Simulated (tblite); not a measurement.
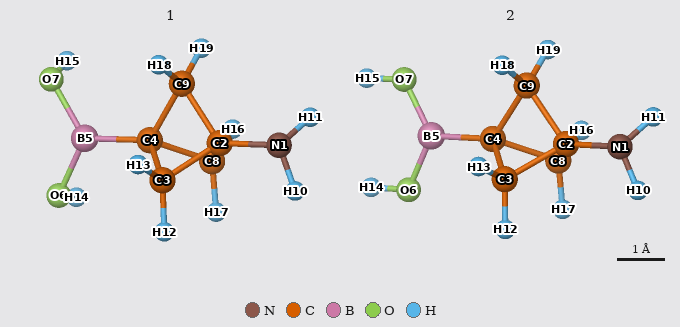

Two geometries of C5H10BNO2, drawn at one scale. One is the start of a relaxation, the other its converged end. A ball-and-stick model, seen at a tilt.

Computed with GFN2-xTB geometry optimisation, gas phase (tblite 0.8.0). 

Q: Which of the two is the end point?

A: Structure 2 is the relaxed one. The atom that moves furthest after the best rigid fit is H14 (1.02 Å). By element the largest moves are H 1.02 Å, O 0.38 Å, B 0.26 Å, N 0.17 Å, C 0.15 Å. Near-neighbour distances that change, for instance: B5–O6 1.466 → 1.356 Å, B5–O7 1.460 → 1.354 Å, N1–C2 1.470 → 1.424 Å, C2–C8 1.509 → 1.550 Å. Bond angles that change, for instance: B5–O6–H14 104.7° → 117.4°, B5–O7–H15 105.6° → 117.7°, C2–C3–C4 67.7° → 74.7°. Groups turn about B5–O6 by about 90°, B5–O7 by about 90°. Over 62 geometry steps the energy falls by 1.895 eV.

Cost: the GFN2-xTB geometry optimisation behind this (19 atoms in its input) took 0.73 s of wall time on one thread of Arm Neoverse N1, with a peak memory of 0.18 GiB. The host was shared, so the time is rough.
